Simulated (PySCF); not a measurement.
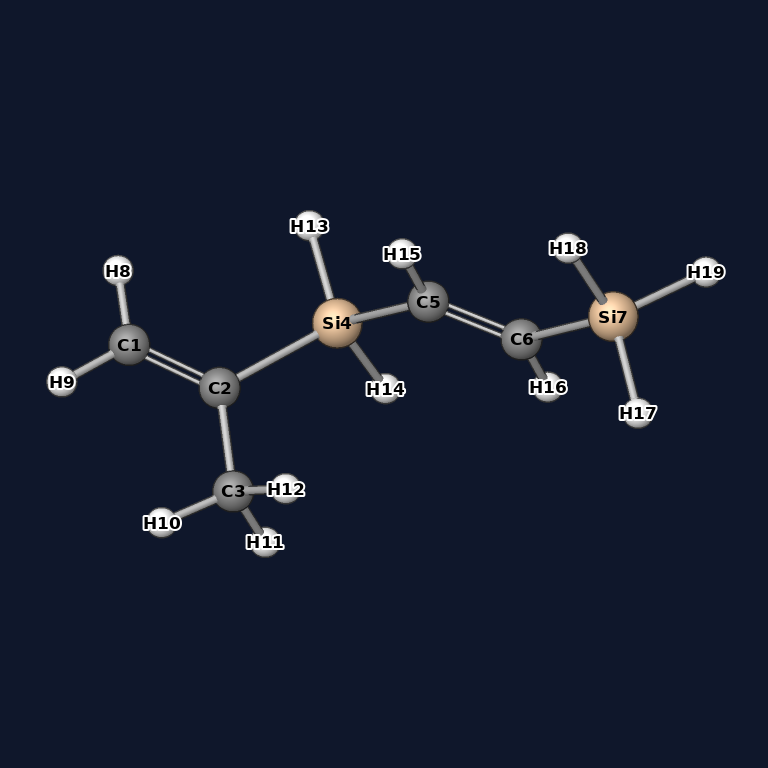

The questions are on isotropic NMR shieldings of the Si atoms. Geometry: an end point of a reaction path computed with GFN2-xTB. Level of theory: GIAO PBE0/pcSseg-1 NMR shielding, non-relativistic, gas phase (PySCF 2.14.0).

Give the isotropic NMR shieldings of the Si atoms atom by atom.

| atom | σ (ppm) |
| --- | --- |
| Si4 | 385.1 |
| Si7 | 420.8 |

The PBE0/pcSseg-1 NMR shielding run behind this (19 atoms in its input) took 82 s (wall time) on one thread of Intel Xeon at 2.5 GHz, with a peak memory of 0.88 GiB. The host was shared, so the time is rough.
